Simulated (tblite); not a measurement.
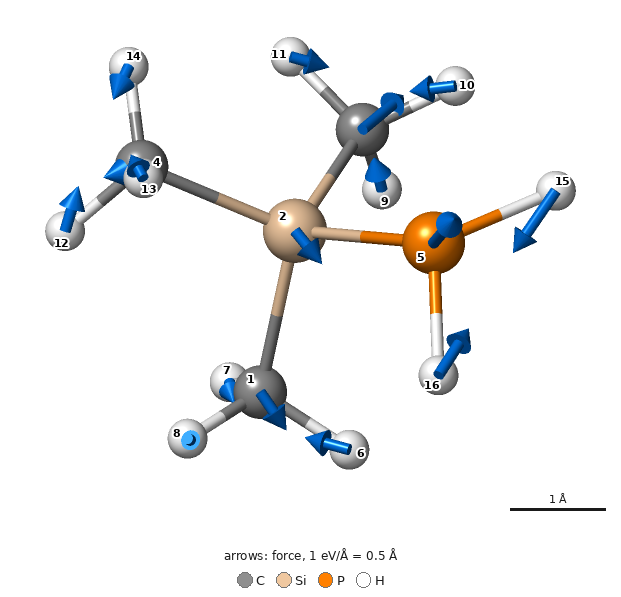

Starting geometry of C3H11PSi with the computed forces as blue arrows. A ball-and-stick model, seen at a tilt.

These are results of GFN2-xTB geometry optimisation, gas phase in tblite, not measurements. 

Q: Is this structure relaxed? If not, where do the atoms go?

A: It isn't relaxed: the largest force vector, on the P atom, is 2.03 eV/Å. The final displacements follow the starting forces only in part (cosine between the two patterns 0.37). The largest move after the best rigid fit is that of an H atom, 1.18 Å. By element the largest moves are H 1.18 Å, P 0.29 Å, C 0.15 Å, Si 0.06 Å. Among the contacts that change: P–Si 2.195 → 2.268 Å, H–P 1.455 → 1.384 Å, C–Si 1.845 → 1.910 Å, C–Si 1.876 → 1.916 Å. Bond angles that change, for instance: H–P–H 113.9° → 92.1°, Si–P–H 111.2° → 94.7°, Si–P–H 106.1° → 94.7°. Among other motions, groups turn about C–Si by about 50°, C–Si by about 50°, C–Si by about 25°. After 133 geometry steps the energy has fallen by 1.043 eV.
